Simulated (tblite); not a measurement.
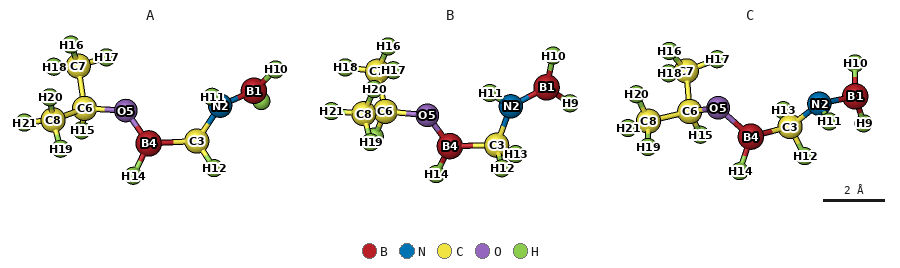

3 geometries from one relaxation of C$_{4}$H$_{13}$B$_{2}$NO, in shuffled order. The picture is a ball-and-stick view, seen at a tilt.

Computed with GFN2-xTB geometry optimisation, gas phase in tblite 0.8.0. 

> Order the frames from highest to lowest energy.

C, A, B. They are steps 0, 39, 186, at +76.6 kcal/mol, +10.9 kcal/mol relative to the last. After 186 geometry steps the energy has fallen by 76.6 kcal/mol. The largest move after the best rigid fit is that of H13, 1.81 Å. By element the largest moves are H 1.81 Å, B 1.22 Å, O 1.15 Å, C 0.79 Å, N 0.36 Å. Near-neighbour distances that change, for instance: B1–N2 1.530 → 1.372 Å, B4–O5 1.472 → 1.324 Å, C7–H16 1.144 → 1.087 Å, N2–H11 1.063 → 1.010 Å. Among the angles between lasting bonds that change: B1–N2–C3 107.5° → 127.8°, B4–O5–C6 106.8° → 125.5°, B1–N2–H11 108.6° → 121.2°. Among other motions, groups turn about B4–O5 by about 75°. Cost: 2 s on 1 thread of Arm Neoverse N1, on a shared host.
